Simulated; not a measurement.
System: 1 ML Ni on Ir(111), hcp site, 2 substrate layers, relaxed.

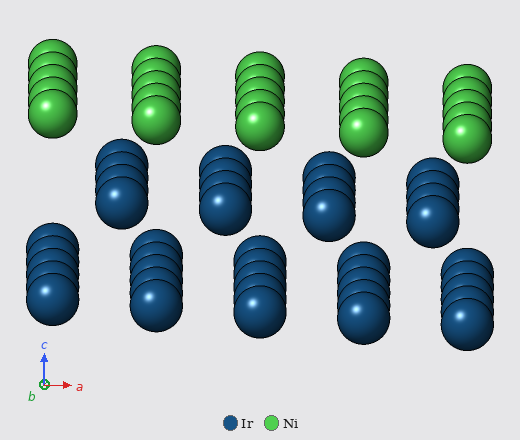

The structure (iridium blue, nickel green). 4×2×1 cells are drawn. Some periodic images of atoms are drawn too.

The cell holds 6 atoms: 4 Ir and 2 Ni. Its edges and angles: a = 2.709 Å, b = 5.418 Å, c = 18.282 Å, α = 90.0°, β = 90.0°, γ = 120.0°. Relaxed from a cell built as: pseudomorphic film on a typed substrate lattice, hard-sphere layer spacings, unrelaxed, 14 A of vacuum. Vacuum lies along c.

```xyz
6
Lattice="2.7091 0.0000 0.0000 -2.7091 4.6922 0.0000 0.0000 0.0000 18.2820" Properties=species:S:1:pos:R:3
Ir    0.0000    0.0000    7.0252
Ir   -1.3545    2.3461    7.0252
Ir    1.3545    0.7820    9.2212
Ir    0.0000    3.1282    9.2212
Ni    0.0000    0.0000   11.2477
Ni   -1.3545    2.3461   11.2477
```

Method: PBE; plane-wave spin-polarised DFT, collinear, PAW, self-consistent single point; PAW set soft_1. Settings: cutoff 420 eV, 16×8×1 k-mesh, Fermi-Dirac occupations, smearing width 0.1 eV, initial order antiferro q=(0,1/2,0) +-, supercell matrix ([1, 0, 0], [0, 2, 0], [0, 0, 1]), start orbitals atoms, PAW set soft 1, starting moments 0 0 0 0 1 -1 μB. The run is spin-polarised. Functional: PBE.

Question: What does the calculation give for the site moment?

The site moments add up to 1.26 μB, near the cell's 1.24 μB; the space between the atoms is polarised against them. Symmetry leaves 3 kinds of site among the 6 atoms, and equivalent atoms carry values of equal size. Of the site moment by atom, the largest in size is 0.501 μB, on Ni5.

Site moment by atom:

```
atom  site moment (μB)
 Ir1             0.023
 Ir2             0.023
 Ir3             0.107
 Ir4             0.107
 Ni5             0.501
 Ni6             0.501
```

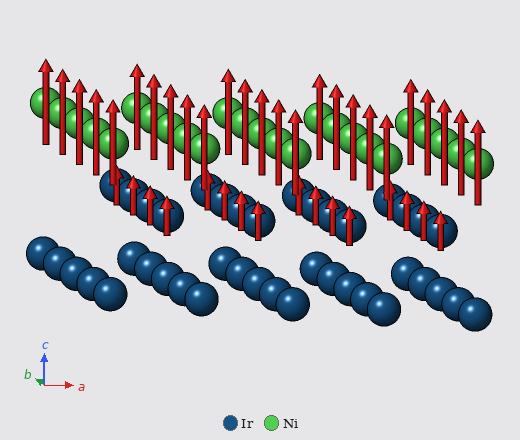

Site moment as arrows, the longest 0.501 μB. Up and down stand for the sign. Arrows give size and sign along the axis of quantisation, drawn up and down the page. Each arrow also spans its atom, so small moments look longer than they are. 4×2×1 cells are drawn.

[Logs and program files are shortened in this print: banners, set-up blocks, solver, clock and traceback lines can be left out without a mark of their own.]

Measured cost: 6.2 min on 4 threads of Arm Neoverse V1, shared host (SCF, PBE, spin-polarised, NiIr2, 6 atoms, k-mesh 16×8×1, cutoff 420 eV).

[Logs are printed without paths, hosts, clocks, repeated set-up lines and the standing remarks that a program may print on its own settings, such as how far it seeks lower states.]

[Hosts, paths, dates, database ids (printed as entryN), source tags and the programs' standing remarks are cut or masked in the printed files.]

[Where a cell is said to come from a database of computed structures, the database is the Materials Project.]
